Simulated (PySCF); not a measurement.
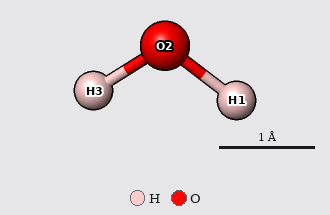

**Figure 1.** The structure (ball-and-stick view, seen at a tilt; atoms are numbered from 1 in the order of the input).

**Frequency calculation of H2O**

System: H2O.
Method: RKS PBE0-D4/def2-TZVP, density fitting (PySCF 2.14.0).

The geometry comes from this level: PBE0-D4/def2-TZVP.

## Input
```python
import json, numpy as np
from pyscf import gto, scf, dft, mp, cc
EV, BOHR = 27.211386245988, 0.529177210903
mol = gto.M(atom="""
H 0.749218 1.231146 -0.447859
O -0.102134 0.815531 -0.600713
H -0.029847 0.411339 -1.468049
""", basis="def2-tzvp", charge=0, spin=0, max_memory=8670, verbose=0)
def mean_field(mol, dm=None):
    mf = dft.RKS(mol, xc="pbe0").density_fit()
    mf.conv_tol = 1e-9; mf.grids.level = 4
    mf.kernel(dm0=dm)
    if not mf.converged: mf = mf.newton().run(mf.mo_coeff, mf.mo_occ)
    assert mf.converged
    return mf
def d4(mol):
    from pyscf.dispersion.dftd4 import DFTD4Dispersion
    real = gto.M(atom=[(mol.atom_pure_symbol(i), mol.atom_coord(i)) for i in range(3)], unit='B', charge=mol.charge, spin=None, basis='def2-svp', verbose=0)
    r = DFTD4Dispersion(real, xc="pbe0", atm=True).get_dispersion(grad=True); return r["energy"], r["gradient"]
def energy_and_gradient(mol, dm=None):
    mf = mean_field(mol, dm); e, g = d4(mol)
    return mf, (mf.e_tot + e) * EV, (mf.nuc_grad_method().kernel()[:3] + g) * EV / BOHR
out = {}
from pyscf.hessian import thermo
mf = mean_field(mol); n = mol.natm; h = mf.Hessian().kernel(); x0 = mol.atom_coords()
for i in range(n):
    for a in range(3):
        g = []
        for s in (1, -1):
            x = x0.copy(); x[i, a] += s * 0.005; g.append(d4(mol.set_geom_(x, unit='B', inplace=False))[1])
        h[i, :, a, :] += (g[0] - g[1]) / 0.01
for i in range(n): h[i, i] -= h[i].sum(0)  # translational sum rule: the analytic Hessian lacks the grid's response
w = thermo.harmonic_analysis(mol, h, imaginary_freq=False)['freq_wavenumber']; r = w[w > 0] * 1.239842e-4; T = [298.15, 498.15, 698.15, 898.15]
print("Vibrations: " + " ".join(f"{a:.2f}" for a in w) + f" cm⁻¹, zero-point energy {r.sum() / 2:.6f} eV")
A = [r.sum() / 2 + 8.617333e-5 * t * np.log(1 - np.exp(-r / 8.617333e-5 / t)).sum() for t in T]
out.update(energy=(mf.e_tot + d4(mol)[0]) * EV, converged=True, hessian=(h.transpose(0, 2, 1, 3).reshape(3 * n, -1) * EV / BOHR**2).round(5).tolist(), temperatures=T, free_energy=A)
out['s2'] = mf.spin_square()[0]; out['nelec'] = mol.nelec
print(f"Total energy {out['energy']:.6f} eV, <S^2> {out['s2']:.4f}")
json.dump(out, open("out.json", "w"), default=float)
```

Machine: 4 threads of Intel Xeon @ 2.50GHz, 180 GiB of memory available, shared host.

Launched with:
```bash
OMP_NUM_THREADS=4 python run.py
```

## The program's output
```
Vibrations: 1623.42 3850.77 3958.33 cm⁻¹, zero-point energy 0.584742 eV
Total energy -2078.338025 eV, <S^2> 0.0000
```

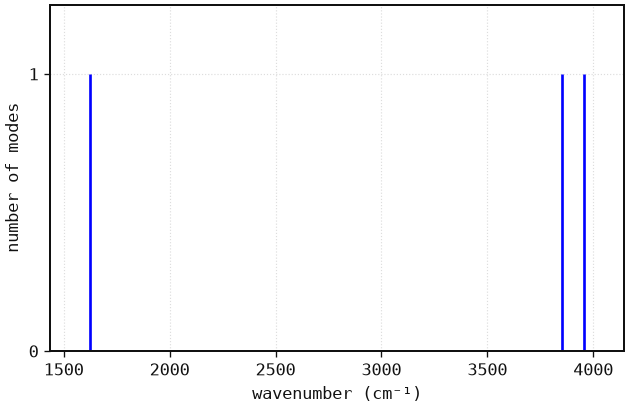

**Figure 2.** Harmonic vibrational wavenumbers from the force constants; neighbouring modes closer than 11 cm⁻¹ are counted in one stick. 3 modes from 1623 to 3958 cm⁻¹, none imaginary.

## Results in brief

| quantity | value |
| --- | --- |
| outcome | converged |
| total energy | −2078.3380 eV |
| wall time | 10 s (CPU time 30 s) |
| peak memory | 0.58 GiB |
